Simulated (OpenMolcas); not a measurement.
## Single-point calculation of NaI (part 1 of 2)

The run: single-point calculation of NaI (Sodium Iodide), SMILES [Na][I]. Method and program: CCSD(T)/ANO-RCC-VDZ, RHF, DKH2 (OpenMolcas 26.06).

The geometry comes from this level: PBE0-D4/def2-TZVP.

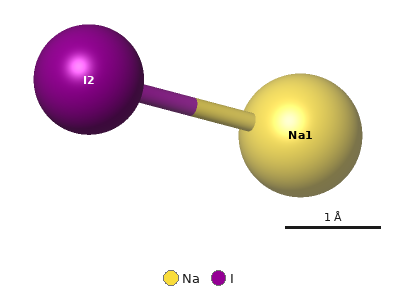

The structure (ball-and-stick view, seen at a tilt; atoms are numbered from 1 in the order of the input). Sticks mark near contacts. Bond lengths as drawn: I–Na 2.71 Å.

Input
```
&gateway
 coord
 2
 bohr
 Na     0.00000000     0.00000000     0.08373376
 I      0.00000000     0.00000000     5.21339533
 basis=ANO-RCC-VDZ
 group=NoSym

&seward

&scf
 prorbitals=0

&rasscf
 fileorb=$Project.ScfOrb
 spin=1
 nactel=0 0 0
 inactive=32
 ras2=0
 outorbitals=Canonical
 orblisting=Nothing

&motra
 jobiph
 frozen=19

&ccsdt
 cct
 triples=2
 iterations=50
 extrapolation=5 4
```

Run on 1 thread of Arm Neoverse V2, 24 GiB of memory available, shared host.

Launch command:
```bash
export MOLCAS_MEM=1860
pymolcas job.inp > job.log
```

Log
```
--- Start Module: gateway ---

                                              &GATEWAY

                       available to each process: 1.9 GB of memory, 1 thread

++    Symmetry information:
      ---------------------

                    Character Table for C1

                             E
                    a        1  x, y, xy, Rz, z, xz, Ry, yz, Rx, I
--

++    Basis set information:
      ----------------------

      Basis set label: NA.ANO-RCC...4S3P.

      Electronic valence basis set:
      ------------------
      Associated Effective Charge  11.000000 au
      Associated Actual Charge     11.000000 au
      Nuclear Model: Point charge

      Shell  nPrim  nBasis  Cartesian Spherical Contaminant
         s      17       4        X
         p      12       3        X

      Basis set label: I.ANO-RCC...6S5P2D.

      Electronic valence basis set:
      ------------------
      Associated Effective Charge  53.000000 au
      Associated Actual Charge     53.000000 au
      Nuclear Model: Point charge

      Shell  nPrim  nBasis  Cartesian Spherical Contaminant
         s      22       6        X
         p      19       5        X
         d      13       2                 X
--

++    Molecular structure info:
      -------------------------

                    ************************************************
                    **** Cartesian Coordinates / bohr, angstrom ****
                    ************************************************

     Center  Label                x              y              z                     x              y              z
        1      NA1              0.000000       0.000000       0.083734              0.000000       0.000000       0.044310
        2      I2               0.000000       0.000000       5.213395              0.000000       0.000000       2.758810
--

            Nuclear Potential Energy            113.65272193 au

--- Stop Module: gateway /rc=_RC_ALL_IS_WELL_ ---

--- Start Module: seward ---

                                              &SEWARD

                       available to each process: 1.9 GB of memory, 1 thread

               SEWARD will generate:
                  Multipole Moment integrals up to order  2
                  Kinetic Energy integrals
                  Nuclear Attraction integrals (point charge)
                  One-Electron Hamiltonian integrals
                  Velocity integrals
                  Relativistic Douglas-Kroll-Hess integrals:
                    - Parametrization         : EXP
                    - DKH order of Hamiltonian: 2
                    - DKH order of Properties : 0
                         - multipole moment operators
                         - electric potential operators
                         - contact operators
                  Orbital angular momentum around (  0.0000   0.0000   4.4266 )
                  Velocity quadrupole around (  0.0000   0.0000   4.4266 )
                  Atomic mean-field integrals
                  Two-Electron Repulsion integrals

                   Integrals are discarded if absolute value <: 1.00E-14
                   Integral cutoff threshold is set to       <: 1.00E-16

            Nuclear Potential Energy            113.65272193 au

      Basis set specifications :
      Symmetry species         a
      Basis functions           44

--- Stop Module: seward /rc=_RC_ALL_IS_WELL_ ---
--- Module seward spent 2 seconds ---

--- Start Module: scf ---

                                                &SCF

                       available to each process: 1.9 GB of memory, 1 thread

++    Input section:
      --------------

      Header of the integral files:

      Cartesian coordinates in angstrom:
      -----------------------------------------------------
      No.  Label        X            Y            Z
      -----------------------------------------------------
       1   NA1        0.00000000   0.00000000   0.04431000
       2   I2         0.00000000   0.00000000   2.75881000
      -----------------------------------------------------
      Nuclear repulsion energy =  113.65272193
--

++    Orbital specifications:
      -----------------------

      Symmetry species               1
                                     a
      Frozen orbitals                0
      Occupied orbitals             32
      Secondary orbitals            12
      Deleted orbitals               0
      Total number of orbitals      44
      Number of basis functions     44
--

      Molecular charge                           0.000

++    Optimization specifications:
      ----------------------------

      SCF Algorithm: Conventional
      Minimized density differences are used
      Number of density matrices in core                 5
      Maximum number of NDDO SCF iterations            400
      Maximum number of HF SCF iterations              400
      Threshold for SCF energy change             1.00E-09
      Threshold for density matrix                1.00E-04
      Threshold for Fock matrix                   1.50E-04
      Threshold for linear dependence             1.00E-09
      Threshold at which DIIS is turned on        1.50E-01
      Maximum depth in the DIIS procedure                5
      Maximum depth in the BFGS Hessian update          30
      Threshold at which QNR/C2DIIS is turned on  7.50E-02
      Threshold for Norm(delta) (QNR/C2DIIS)      1.00E-03
      All orbitals punched on: SCFORB
--

      Input vectors read from INPORB
      Orbital file label: *Guess orbitals

++ Convergence information
                                   SCF        iterations: Energy and convergence statistics

Iter     Tot. SCF        One-elec.       Two-elec.     Energy      Max Dij or  Max Fij      DNorm      TNorm      AccCon     Time
         Energy          Energy          Energy        Change      Delta Norm                                                in Sec.

 The total and one-electron energies are shifted by a value of      7000. a.u.

   1  -272.982489000 -3216.463634657  2829.828423729   0.00E+00    1.20E-01*   7.48E-02*    1.13E+01   6.07E+02   None         0.
   2  -273.003416496 -3209.768960321  2823.112821897  -2.09E-02*   5.41E-02*   1.22E-02*    4.89E-01   6.07E+02   EDIIS        0.
   3  -273.004714857 -3211.466846256  2824.809409471  -1.30E-03*   1.85E-02*   2.60E-03*    1.34E-01   6.07E+02   c2DIIS       0.
   4  -273.004866607 -3211.102022540  2824.444434005  -1.52E-04*   5.80E-03*   1.45E-03*    1.86E-02   6.07E+02   QNRc2DIIS    0.
   5  -273.004898967 -3211.143388195  2824.485767300  -3.24E-05*   5.06E-03*   6.29E-04*    2.59E-03   6.07E+02   QNRc2DIIS    0.
   6  -273.004907939 -3211.128092389  2824.470462522  -8.97E-06*   2.30E-04    8.26E-05     7.26E-04   6.07E+02   QNRc2DIIS    0.
   7  -273.004908015 -3211.137081376  2824.479451433  -7.68E-08*   1.07E-04    2.58E-05     1.71E-04   6.07E+02   QNRc2DIIS    0.
   8  -273.004908024 -3211.136538681  2824.478908729  -8.27E-09*   1.16E-05    6.59E-06     2.89E-05   6.07E+02   QNRc2DIIS    0.
   9  -273.004908024 -3211.135994823  2824.478364871  -1.36E-10    2.63E-06    3.57E-06     3.06E-04   6.07E+02   QNRc2DIIS    0.

       Convergence after   9 Iterations
--

 *****************************************************************************************************************************
 *                                             SCF/KS-DFT Program, Final results                                             *
 *                                                       Final Results                                                       *
 *****************************************************************************************************************************

::    Total SCF energy                              -7273.0049080239
      One-electron energy                          -10211.1359948233
      Two-electron energy                            2824.4783648714
      Nuclear repulsion energy                        113.6527219280
      Kinetic energy (interpolated)                  8520.1825481123
      Virial theorem                                    0.8536207842
      Total spin, S(S+1)                                0.0000000000
      Total spin, S                                     0.0000000000
      Max non-diagonal density matrix element           0.0000021760
      Max non-diagonal Fock matrix element              0.0000004537

      No orbitals printed

++    Molecular charges:
      ------------------

      Mulliken charges per centre
      ---------------------------

                NA1     I2
      Total   10.2282 53.7718

      N-E      0.7718 -0.7718

      Total electronic charge=   64.000000

      Total            charge=   -0.000000
--

++    Static properties:
      ------------------

      LoProp Charges per center

                   NA1      I2
      Nuclear     11.0000  53.0000
      Electronic -10.2220 -53.7780

      Total        0.7780  -0.7780
--

++    Natural Bond Order analysis
      ---------------------------
      Based on LoProp computed density
      -------------------------------------------------------------------------------------
      Atom A       Atom B       Bond Order
      -------------------------------------------------------------------------------------
      NBO located      0.994 non-bonded electrons on atom NA1
      NBO located      0.997 non-bonded electrons on atom NA1
      NBO located      1.000 non-bonded electrons on atom NA1
      NBO located      1.000 non-bonded electrons on atom NA1
      NBO located      1.000 non-bonded electrons on atom NA1
      NBO located      0.948 non-bonded electrons on atom I2
      NBO located      1.002 non-bonded electrons on atom I2
      NBO located      1.002 non-bonded electrons on atom I2
      NBO located      1.000 non-bonded electrons on atom I2
      NBO located      1.000 non-bonded electrons on atom I2
      NBO located      1.000 non-bonded electrons on atom I2
      NBO located      1.000 non-bonded electrons on atom I2
      NBO located      1.000 non-bonded electrons on atom I2
      NBO located      1.000 non-bonded electrons on atom I2
      NBO located      1.000 non-bonded electrons on atom I2
      NBO located      1.000 non-bonded electrons on atom I2
      NBO located      1.000 non-bonded electrons on atom I2
      NBO located      1.000 non-bonded electrons on atom I2
      NBO located      1.000 non-bonded electrons on atom I2
      NBO located      1.000 non-bonded electrons on atom I2
      NBO located      1.000 non-bonded electrons on atom I2
      NBO located      1.000 non-bonded electrons on atom I2
      NBO located      1.000 non-bonded electrons on atom I2
      NBO located      1.000 non-bonded electrons on atom I2
      NBO located      1.000 non-bonded electrons on atom I2
      NBO located      1.000 non-bonded electrons on atom I2
      NBO located      1.000 non-bonded electrons on atom I2
      NBO located      1.000 non-bonded electrons on atom I2
      NBO located      1.000 non-bonded electrons on atom I2
      NBO located      1.000 non-bonded electrons on atom I2
      NBO located      1.000 non-bonded electrons on atom I2
      The remaining    1.206 electrons are to be considered as diffuse
--

++    Molecular properties:
      ---------------------

      Charge (e):
                      =   -0.0000
      Dipole Moment (debye):
      Origin of the operator (angstrom)=    0.0000    0.0000    2.3425
                   X=  1.5760E-12               Y= -7.1665E-12               Z= -1.0947E+01           Total=  1.0947E+01
      Quadrupole Moment (debye*angstrom):
      Origin of the operator (angstrom)=    0.0000    0.0000    2.3425
                  XX= -3.7232E+01              XY=  2.3203E-12              XZ=  8.9142E-14              YY= -3.7232E+01
                  YZ=  3.2391E-11              ZZ= -1.2825E+01
      In traceless form (debye*angstrom)
                  XX= -1.2204E+01              XY=  3.4804E-12              XZ=  1.3371E-13              YY= -1.2204E+01
                  YZ=  4.8587E-11              ZZ=  2.4407E+01
--

--- Stop Module: scf /rc=_RC_ALL_IS_WELL_ ---

--- Start Module: rasscf ---

                                              &RASSCF

                       available to each process: 1.9 GB of memory, 1 thread

      Header of the ONEINT file:
      --------------------------

      OrdInt status: non-squared

      Cartesian coordinates in angstrom:
      -----------------------------------------------------
      No.  Label        X            Y            Z
      -----------------------------------------------------
       1   NA1        0.00000000   0.00000000   0.04431000
       2   I2         0.00000000   0.00000000   2.75881000
      -----------------------------------------------------
      Nuclear repulsion energy =  113.65272193

++    Wave function specifications:
      -----------------------------

      Number of closed shell electrons          64
      Number of electrons in active shells       0
      Max number of holes in RAS1 space          0
      Max nr of electrons in RAS3 space          0
      Number of inactive orbitals               32
      Number of active orbitals                  0
      Number of secondary orbitals              12
      Spin quantum number                      0.0
      State symmetry                             1
--

++    Orbital specifications:
      -----------------------

      Symmetry species                           1
                                                 a
      Frozen orbitals                            0
      Inactive orbitals                         32
      Active orbitals                            0
      RAS1 orbitals                              0
      RAS2 orbitals                              0
      RAS3 orbitals                              0
      Secondary orbitals                        12
      Deleted orbitals                           0
      Number of basis functions                 44
--

++    CI expansion specifications:
      ----------------------------

      Number of CSFs                             1
      Number of spin combinations                1
      Number of determinants                     1
      Number of root(s) required                 1
      Root chosen for geometry opt.              1
      CI root used                               1

      highest root included in the CI            1
      max. size of the explicit Hamiltonian      1
--

++    Optimization specifications:
      ----------------------------

      RASSCF algorithm: Conventional
      Maximum number of macro iterations       200
      Maximum number of SX iterations          100
      Threshold for RASSCF energy            1.000E-08
      Threshold for max MO rotation          1.000E-01
      Threshold for max BLB element          1.000E-04
      Level shift parameter                  5.000E-01
      Make Quasi-Newton update
--

      The MO-coefficients are taken from the file:
      job.ScfOrb
      Title: SCF orbitals

      Total molecular charge    0.00
```

Cost: the OpenMolcas run behind this (2 atoms in its input) took 4.5 s of wall time on one thread of Arm Neoverse V2. The machine was shared with other jobs, which can slow a run.
